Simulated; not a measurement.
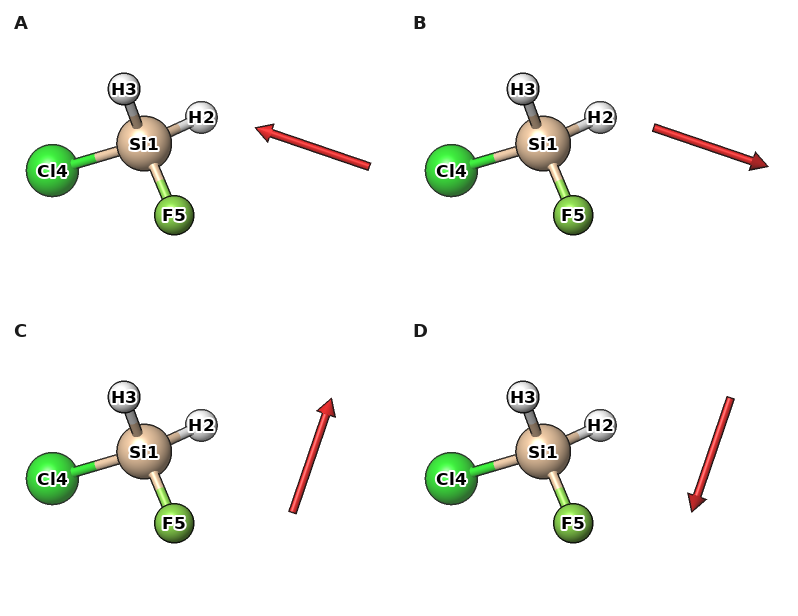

The same molecule four times, each with an arrow. Computed geometry: PBE0-D4/def2-TZVP optimisation. Method: RKS PBE0-D4/def2-TZVP.

Question: Which arrow points along the dipole moment, from the negative to the positive end?

Answer: C. The dipole moment is 1.32 D; it points from the side of Cl4, F5 to the side of H2, H3 (the outermost atoms at the two ends).

The PBE0-D4/def2-TZVP relaxation behind this (5 atoms in its input) took 7 s (wall time) on 4 threads of Arm Neoverse N1. The host was shared, and the program was a development build.
